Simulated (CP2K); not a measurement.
# HfHCl3O (SMILES Cl[Hf](Cl)(Cl)O): PM6

What is the energy change on altering one bond length of HfHCl3O at PM6? 

The results are computed with CP2K 2026.2.

3 further runs of the same task are left out: 3 that didn't finish. Runs told in other sessions of the task aren't counted.

## 1. The system as given

The species is HfHCl3O (6 atoms), meant as a singlet with charge 0. SMILES: `Cl[Hf](Cl)(Cl)O`. Geometry: relaxed at PBE0-D4/def2-TZVP.

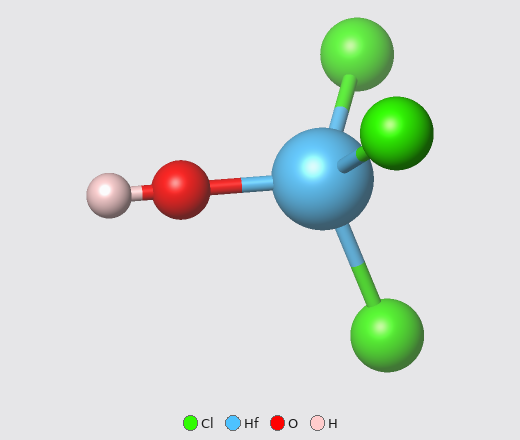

Viewed from a chosen angle; chlorine green, hafnium blue, oxygen red, hydrogen pink.

## 2. A single-point energy at PM6

calc.inp

```
&GLOBAL
  PROJECT calc
  RUN_TYPE ENERGY
  PRINT_LEVEL MEDIUM
&END GLOBAL

&FORCE_EVAL
  METHOD Quickstep
  &DFT
    &QS
      METHOD PM6
      EPS_DEFAULT 1.0E-10
      &SE
        &COULOMB
          CUTOFF [angstrom] 50
          RC_RANGE [angstrom] 0
        &END COULOMB
        &EXCHANGE
          CUTOFF [angstrom] 50
          RC_RANGE [angstrom] 0
        &END EXCHANGE
      &END SE
    &END QS
    &POISSON
      PERIODIC NONE
      POISSON_SOLVER ANALYTIC
    &END POISSON
    &SCF
      SCF_GUESS ATOMIC
      EPS_SCF 1.0E-06
      MAX_SCF 150
      ADDED_MOS 8
      &DIAGONALIZATION
        ALGORITHM STANDARD
      &END DIAGONALIZATION
      &MIXING
        METHOD DIRECT_P_MIXING
        ALPHA 0.4
      &END MIXING
      &SMEAR ON
        METHOD FERMI_DIRAC
        ELECTRONIC_TEMPERATURE [K] 300
      &END SMEAR
    &END SCF
    &PRINT
      &MOMENTS
        PERIODIC F
        REFERENCE COM
        MAX_MOMENT 1
      &END MOMENTS
      &MO ON
        ENERGIES T
        OCCUPATION_NUMBERS T
        NDIGITS 6
        &EACH
          QS_SCF 0
        &END EACH
        ADD_LAST NUMERIC
      &END MO
      &HIRSHFELD OFF
      &END HIRSHFELD
    &END PRINT
  &END DFT
  &SUBSYS
    &CELL
      ABC 11.4 12.1 11.5
      PERIODIC NONE
    &END CELL
    &COORD
      Cl     0.876760    -0.101050    -2.336560
      Hf    -0.022850    -0.350510    -0.194310
      Cl    -2.262380    -0.999350    -0.349730
      Cl     1.185990    -1.965090     0.985740
      O      0.084060     1.291990     0.717110
      H      0.138420     2.124020     1.177740
    &END COORD
    &TOPOLOGY
      &CENTER_COORDINATES
      &END CENTER_COORDINATES
    &END TOPOLOGY
  &END SUBSYS
&END FORCE_EVAL
```

Started as:

```bash
$ OMP_NUM_THREADS=1 cp2k.psmp -i calc.inp -o calc.out
```

Output:

```text
CP2K| version string:                                       CP2K version 2026.2
[...]
 GLOBAL| Method name                                                        CP2K
[...]
 GLOBAL| Run type                                                         ENERGY
[...]
                             - Atoms:                                          6
[...]
                             - Spherical basis functions:                     41
[...]
 Number of electrons:                                                         32
[...]
     1 P_Mix/Diag. 0.40E+00    0.0     0.94317706       -37.9381086253 -3.79E+01
[...]
    15 DIIS/Diag.  0.13E-06    0.0     0.00000075       -42.0130442925 -7.66E-12
  *** SCF run converged in    15 steps ***
  Core-core repulsion energy [eV]:                           1649.85789655099393
  Core Hamiltonian energy [eV]:                             -1825.96978752327527
  Two-electron integral energy [eV]:                        -1934.24236850507032
  Electronic energy [eV]:                                   -2793.09097177581043
  Electronic entropic energy:                                  -0.00000000000000
  Fermi energy:                                                -0.12528758344849
  Total energy [eV]:                                        -1143.23307522481650
  Atomic reference energy [eV]:                              1133.16172650555450
  Heat of formation [kcal/mol]:                              -232.25083727346683
[...]
 SE_DIPOLE| Moment [Debye]         -0.07796617      -1.19398223      -0.66064986
 SE_DIPOLE| Derivative [a.u.]       0.00000000       0.00000000       0.00000000
 ENERGY| Total FORCE_EVAL ( QS ) energy [hartree]            -42.013044292466830
[...]
```

Run time: 0.28 s. Hardware: 1 thread of Arm Neoverse V1, shared host.

## 3. The distorted shape

mol.inp

```
&GLOBAL
  PROJECT mol
  RUN_TYPE ENERGY
  PRINT_LEVEL MEDIUM
&END GLOBAL

&FORCE_EVAL
  METHOD QS
  &DFT
    &QS
      METHOD PM6
      EPS_DEFAULT 1.0E-10
      &SE
        &COULOMB
          CUTOFF [angstrom] 50
          RC_RANGE [angstrom] 0
        &END COULOMB
        &EXCHANGE
          CUTOFF [angstrom] 50
          RC_RANGE [angstrom] 0
        &END EXCHANGE
      &END SE
    &END QS
    &POISSON
      PERIODIC NONE
      POISSON_SOLVER ANALYTIC
    &END POISSON
    &SCF
      SCF_GUESS ATOMIC
      EPS_SCF 1.0E-06
      MAX_SCF 150
      ADDED_MOS 8
      &DIAGONALIZATION
        ALGORITHM STANDARD
      &END DIAGONALIZATION
      &MIXING
        METHOD DIRECT_P_MIXING
        ALPHA 0.4
      &END MIXING
      &SMEAR ON
        METHOD FERMI_DIRAC
        ELECTRONIC_TEMPERATURE [K] 300
      &END SMEAR
    &END SCF
    &PRINT
      &MOMENTS
        PERIODIC F
        REFERENCE COM
        MAX_MOMENT 1
      &END MOMENTS
      &MO ON
        ENERGIES T
        OCCUPATION_NUMBERS T
        NDIGITS 6
        &EACH
          QS_SCF 0
        &END EACH
        ADD_LAST NUMERIC
      &END MO
      &HIRSHFELD OFF
      &END HIRSHFELD
    &END PRINT
  &END DFT
  &SUBSYS
    &CELL
      ABC 11.4 12.1 11.8
      PERIODIC NONE
    &END CELL
    &COORD
      Cl     1.011720    -0.063626    -2.657942
      Hf    -0.022850    -0.350510    -0.194310
      Cl    -2.262380    -0.999350    -0.349730
      Cl     1.185990    -1.965090     0.985740
      O      0.084060     1.291990     0.717110
      H      0.138420     2.124020     1.177740
    &END COORD
    &TOPOLOGY
      &CENTER_COORDINATES
      &END CENTER_COORDINATES
    &END TOPOLOGY
  &END SUBSYS
&END FORCE_EVAL
```

Started as:

```bash
$ OMP_NUM_THREADS=1 cp2k.psmp -i mol.inp -o mol.out
```

Output:

```text
CP2K| version string:                                       CP2K version 2026.2
[...]
 GLOBAL| Method name                                                        CP2K
[...]
 GLOBAL| Run type                                                         ENERGY
[...]
                             - Atoms:                                          6
[...]
                             - Spherical basis functions:                     41
[...]
 Number of electrons:                                                         32
[...]
     1 P_Mix/Diag. 0.40E+00    0.0     0.95127759       -38.0649410366 -3.81E+01
[...]
    16 DIIS/Diag.  0.43E-06    0.0     0.00000078       -41.9888002028 -5.68E-10
  *** SCF run converged in    16 steps ***
  Core-core repulsion energy [eV]:                           1603.48295477514012
  Core Hamiltonian energy [eV]:                             -1828.16365192844773
  Two-electron integral energy [eV]:                        -1835.78532568239530
  Electronic energy [eV]:                                   -2746.05631476964527
  Electronic entropic energy:                                  -0.00000000000000
  Fermi energy:                                                -0.14255598738497
  Total energy [eV]:                                        -1142.57335999450538
  Atomic reference energy [eV]:                              1133.16172650555450
  Heat of formation [kcal/mol]:                              -217.03744144408734
[...]
 SE_DIPOLE| Moment [Debye]          1.08430964      -0.75483667      -3.34396309
 SE_DIPOLE| Derivative [a.u.]       0.00000000       0.00000000       0.00000000
 ENERGY| Total FORCE_EVAL ( QS ) energy [hartree]            -41.988800202795062
[...]
```

Run time: 0.28 s. Hardware: 1 thread of Arm Neoverse V1, shared host.

## 4. Results

At PM6:

```
                                                           quantity            value
                                          first shape: total energy     -42.01304 Eh
                                         first shape: dipole moment           1.37 D
                                           first shape: HOMO energy        -10.59 eV
                                           first shape: LUMO energy         -2.53 eV
                                         first shape: HOMO–LUMO gap          8.06 eV
                                     first shape: heat of formation  -232.3 kcal/mol
                                      distorted shape: total energy     -41.98880 Eh
                                     distorted shape: dipole moment           3.60 D
                                       distorted shape: HOMO energy        -10.23 eV
                                       distorted shape: LUMO energy         -3.00 eV
                                     distorted shape: HOMO–LUMO gap          7.23 eV
                                 distorted shape: heat of formation  -217.0 kcal/mol
energy change with the Cl1–Hf2 bond stretched from 2.337 to 2.687 Å         0.660 eV
```

In words: With the Cl1–Hf2 bond stretched from 2.337 to 2.687 Å the energy rises by 0.66 eV (63.7 kJ/mol). The first shape isn't relaxed at this level, so the change isn't measured from a minimum.
